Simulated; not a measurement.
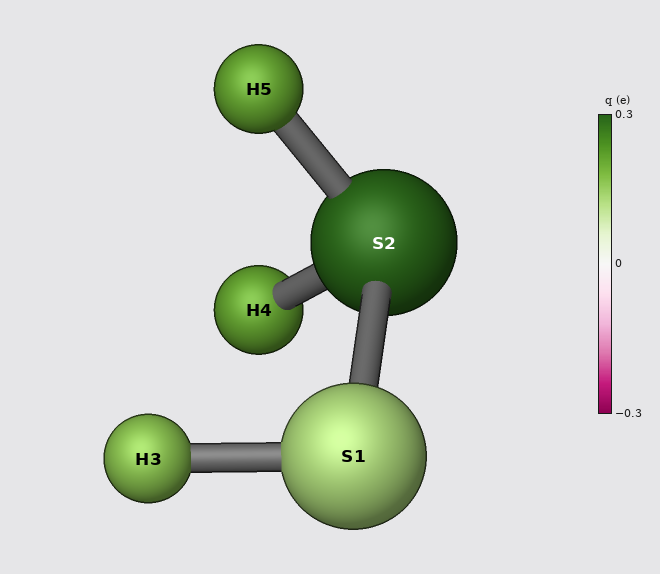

Atoms are coloured by their Mulliken charges. The species has charge +1 and is a spin singlet. The computed structure is the end point of a PBE-D4/def2-SVP optimisation. No frequency run is at hand to confirm it as a minimum. Level of theory: RKS PBE-D4/def2-SVP.

### Which atom carries the highest charge (most positive or least negative)?

S2 (0.29 e).

### And the lowest?

S1 (0.13 e).

List the Mulliken charges.

| atom | value (e) |
| --- | --- |
| S1 | 0.13 |
| S2 | 0.29 |
| H3 | 0.17 |
| H4 | 0.21 |
| H5 | 0.21 |

Mulliken values depend strongly on the basis set and can even reverse the polarity of a bond.

Run time: the run behind this (5 atoms in its input) took 4.5 s of wall time on 2 threads of Arm Neoverse V1. The host was shared, so the time is rough. The program was a development build.
